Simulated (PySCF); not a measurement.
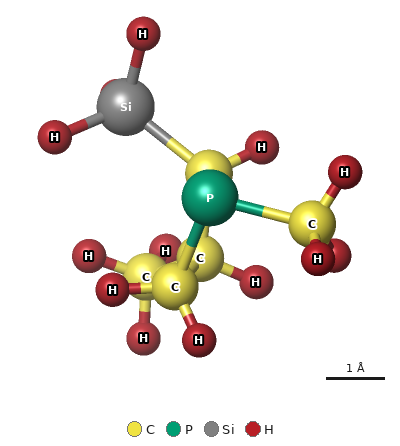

**Figure 1.** The input geometry (ball-and-stick view, seen at a tilt). Bond lengths as drawn: C–C 1.52 to 1.54 Å, C–H 1.09 to 1.10 Å, C–P 1.86 to 1.88 Å, C–Si 1.90 Å and H–Si 1.46 to 1.47 Å.

**NMR shielding calculation, with input and output: C$_{5}$H$_{13}$PSi**

The run: NMR shielding calculation of C$_{5}$H$_{13}$PSi, SMILES C[C@@H]1CP(C)[C@@H]1[SiH3]. Method and program: GIAO PBE0/pcSseg-1 NMR shielding, non-relativistic, gas phase (PySCF 2.14.0).

The geometry comes from this level: GFN2-xTB. Figures and captions count atoms from 1; the log counts them from 0 in places.

## Input
```
{"job": {"kind": "nmr", "xc": "PBE0", "basis": "pcSseg-1"}, "charge": 0, "multiplicity": 1}
C     -2.039798    -0.393392    -0.726296
C     -0.550066    -0.581343    -0.497274
C     -0.160976    -1.071987     0.903975
P      1.352983     0.030719     0.955162
C      2.542221    -1.056788     0.030467
C      0.330229     0.684203    -0.486047
Si    -0.482039     2.327531     0.018826
H     -2.464799     0.269550     0.023834
H     -2.223729     0.033946    -1.709798
H     -2.551052    -1.353172    -0.666709
H     -0.179713    -1.281369    -1.253848
H     -0.879774    -0.750629     1.659198
H      0.014432    -2.141859     1.014325
H      2.964619    -1.779589     0.727653
H      3.351519    -0.434377    -0.349292
H      2.069589    -1.582538    -0.796149
H      0.909970     0.826824    -1.401397
H     -1.166024     2.195302     1.306948
H     -1.434993     2.755627    -1.009097
H      0.592251     3.314020     0.143999
```

The first line tells a small driver script what to run in PySCF; the rest is the geometry in Å.

Launched with:
```bash
OMP_NUM_THREADS=1 python <driver script> task.json out
```

## The program's output
```
coarse grid: 16744 points
cycle   1  E = -828.5360270573  dE =  5.436e-01  |g| = 4.449e-01  |ddm| = 3.975e+00
cycle   2  E = -828.5111874467  dE =  2.484e-02  |g| = 5.396e-01  |ddm| = 8.998e-01
cycle   3  E = -828.5869365031  dE = -7.575e-02  |g| = 6.879e-02  |ddm| = 5.862e-01
cycle   4  E = -828.5880165257  dE = -1.080e-03  |g| = 2.803e-02  |ddm| = 1.154e-01
cycle   5  E = -828.5882106527  dE = -1.941e-04  |g| = 5.918e-03  |ddm| = 3.143e-02
cycle   6  E = -828.5882194796  dE = -8.827e-06  |g| = 2.089e-03  |ddm| = 9.420e-03
final grid: 149728 points
cycle   7  E = -828.6320393124  dE = -4.411e-05  |g| = 9.988e-03  |ddm| = 3.927e-02
cycle   8  E = -828.6320199684  dE =  1.934e-05  |g| = 1.317e-02  |ddm| = 2.151e-02
cycle   9  E = -828.6320648563  dE = -4.489e-05  |g| = 9.551e-04  |ddm| = 1.358e-02
cycle  10  E = -828.6320650679  dE = -2.116e-07  |g| = 3.317e-04  |ddm| = 1.459e-03
cycle  11  E = -828.6320650954  dE = -2.757e-08  |g| = 6.912e-05  |ddm| = 3.719e-04
cycle  12  E = -828.6320650966  dE = -1.179e-09  |g| = 2.553e-05  |ddm| = 1.153e-04
cycle  13  E = -828.6320650968  dE = -1.621e-10  |g| = 4.568e-06  |ddm| = 3.042e-05
```

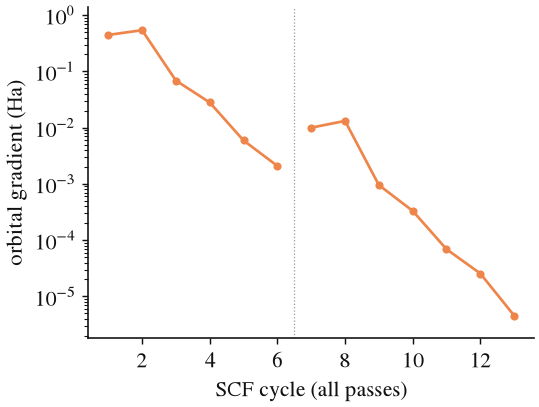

**Figure 2.** Convergence of the self-consistent field: orbital gradient against the SCF cycle. The dotted line marks the change from a coarse to the final integration grid. The first 6 cycles use a coarse grid, the final grid takes over at cycle 7, and the field converges after 13 cycles in all.

```
converged SCF energy = -828.6320650968

GIAO shielding tensors (ppm)
atom      isotropic    diamagn.    paramagn.     s11        s22        s33       span
  0 C      161.548     247.027     -85.479    147.304    153.092    184.249     36.946
  1 C      151.712     249.270     -97.558    125.623    155.449    174.062     48.439
  2 C      158.734     254.472     -95.738    141.066    156.571    178.565     37.499
  3 P      349.311     966.552    -617.241    246.794    385.031    416.107    169.314
  4 C      170.186     254.019     -83.833    154.312    171.294    184.952     30.640
  5 C      166.517     257.089     -90.573    152.025    163.490    184.036     32.011
  6 Si     427.625     880.475    -452.851    406.146    413.524    463.204     57.057
  7 H       30.533      31.105      -0.571     26.624     30.950     34.025      7.401
  8 H       30.613      30.297       0.316     26.912     27.427     37.501     10.589
  9 H       30.639      29.445       1.194     26.124     27.861     37.931     11.807
 10 H       28.097      34.017      -5.920     23.693     29.346     31.250      7.557
 11 H       29.912      32.915      -3.003     27.418     28.446     33.871      6.452
 12 H       30.110      32.507      -2.397     26.113     27.951     36.265     10.152
 13 H       30.427      29.894       0.533     26.212     27.157     37.912     11.700
 14 H       30.371      30.486      -0.115     26.268     27.598     37.247     10.979
 15 H       29.681      32.811      -3.130     24.544     29.819     34.681     10.137
 16 H       30.450      34.042      -3.592     25.937     29.711     35.702      9.765
 17 H       27.688      29.683      -1.995     24.364     26.659     32.043      7.679
 18 H       27.609      29.511      -1.901     23.795     25.728     33.305      9.510
 19 H       28.093      29.275      -1.182     24.525     26.002     33.753      9.228
```

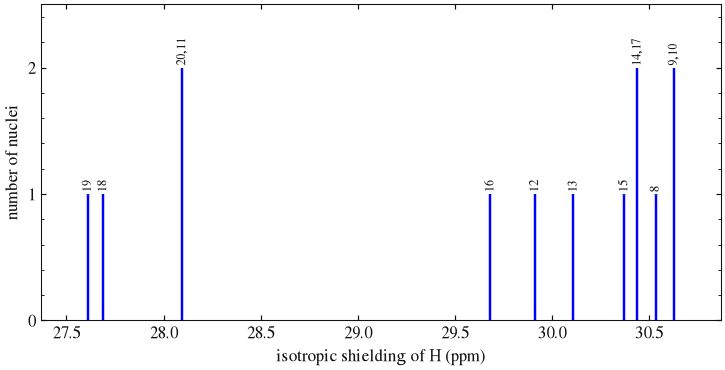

**Figure 3.** Isotropic shieldings of the hydrogen nuclei in this fixed geometry, labelled by atom number; shielding grows to the right, so chemical shift grows to the left. The least shielded is H19 (27.6 ppm), the most shielded H10 (30.6 ppm).

## Key numbers

- outcome: converged
- total energy: −828.632065 hartree
- HOMO: −6.42 eV
- LUMO: 0.61 eV
- dipole moment: 1.90 D
- isotropic shielding, C: 151.7 to 170.2 ppm
- isotropic shielding, P: 349.3 ppm
- isotropic shielding, Si: 427.6 ppm
- isotropic shielding, H: 27.6 to 30.6 ppm
- hardware: 1 CPU thread, shared host
- wall time: 1.9 min
- peak memory: 0.9 GiB

Hardware used: one thread of Intel Xeon at 2.5 GHz. The machine was shared with other jobs.
